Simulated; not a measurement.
This input was run:

```
crystal:
  lattice:
    - [2.77742489, 0.0, 0.0]
    - [-1.388712445, 2.4053205119, 0.0]
    - [0.0, 0.0, 4.482417078]
  atoms:
    - { symbol: Re, position: [0.3333333333, 0.6666666667, 0.75] }
    - { symbol: Re, position: [0.6666666667, 0.3333333333, 0.25] }
basis:
  ecutwfc: 600
  ecutrho_ratio: 5
kpoints:
  mp_grid: { grid: [18, 18, 10] }
  band_path:
    path:
      - [[0.0, 0.0, 0.0], [0.5, 0.0, 0.0], [0.33333333, 0.33333333, 0.0], [0.0, 0.0, 0.0], [0.0, 0.0, 0.5], [0.5, 0.0, 0.5], [0.33333333, 0.33333333, 0.5], [0.0, 0.0, 0.5]]
      - [[0.5, 0.0, 0.5], [0.5, 0.0, 0.0]]
      - [[0.33333333, 0.33333333, 0.5], [0.33333333, 0.33333333, 0.0]]
    npoints: 10
hamiltonian:
  xc: pbe
scf:
  occupations: { method: gaussian, width: 0.05 }
  n_extra_bands: 26
output:
  forces: true
  stress: true
  eigenvalues: true
  populations: true
  dos: { projected: true, de: 0.02, nscf_kmesh: { grid: [27, 27, 15] } }
  bader: false
magnetization:
  noncollinear: true
  spin_orbit: true
checkpoint:
  read: start.run
  write: ck
  compress: false
  write_wavefunctions: false
  write_every: 100000
```

Launched with:
```bash
dft run input.yaml --threads 8 --pin off --max-ram 12288MiB --backend cpu --events-out ev --progress --plain --runs-dir out
```

Predict the main features of the band structure and density of states. The path is Γ–M–K–Γ–A–L–H–A|L–M|H–K.

A metal: bands cross the Fermi level along this path. At Γ the nearest levels lie 0.35 eV below and 0.13 eV above the Fermi level. The density of states at the Fermi level is about 1.6 per eV and cell (mean within 0.25 eV), or 0.78 per atom. By projected weight, the states within 0.3 eV of the Fermi level are Re 5d almost alone.

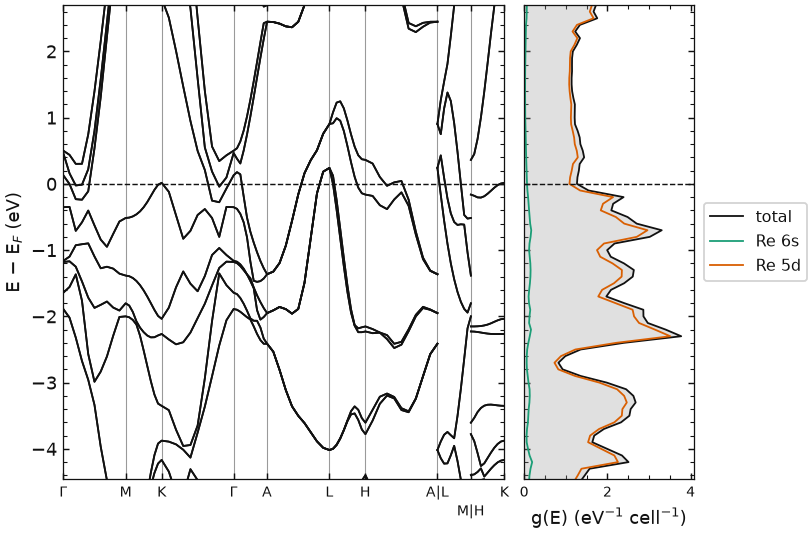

Band structure and density of states. Energies are counted from the Fermi level. The partial curves are projected on Löwdin-orthogonalised atomic shells.

Timing: a run of the calculation behind this (2 atoms in its input, 2 SCF iterations) took 23 s of wall time on 8 threads (processor not recorded). The program was a development build.
